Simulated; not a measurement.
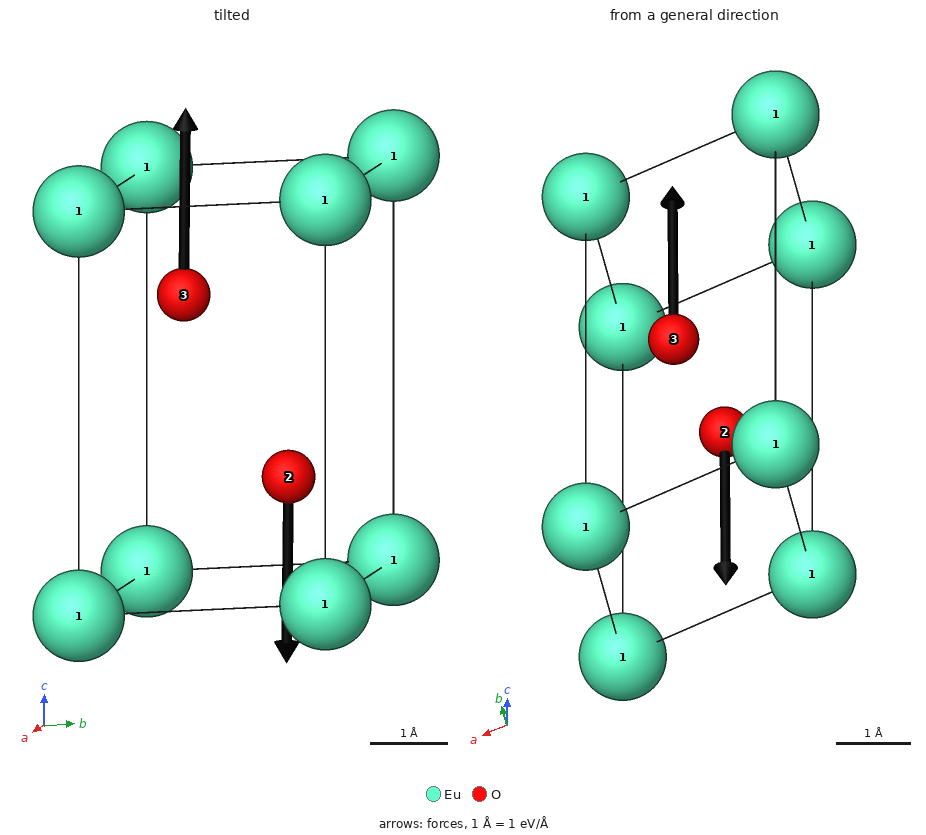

Crystal structure, spheres-only style, seen slightly off an axis and from a general direction. Lines trace the edges of the simulation cell. The arrows are the computed forces on the atoms.

System: EuO2. Electronic-structure method: DFT PBE+U, scalar-relativistic, plane waves, PAW. Parameters: E_cut = 420 eV, 10×10×6 k-points, Gaussian smearing of 0.05 eV, U_eff = 6.00 eV on Eu f, collinear spins.

> Judging by the arrows, is the geometry relaxed?

No. The atoms still feel forces of up to about 2.2 eV/Å, far above a usual threshold of 0.01 to 0.03 eV/Å.

> Name the atom under the greatest force.

O2 and O3, about 2.2 eV/Å.

Its origin is a structure type filled with these elements by a generator (whether the compound takes this form wasn't checked). Earlier steps of the study, as a rule a relaxation of our own, may have changed the cell and positions, so they can lie some per cent off the listed ones. It was the input of a calculation with the program.

Time and hardware: the PBE+U single point behind this (3 atoms in its input) took 24 s of wall time on 2 threads of Arm Neoverse V2, with a peak memory of 0.72 GiB. The host was shared with other jobs. The program was a development build.
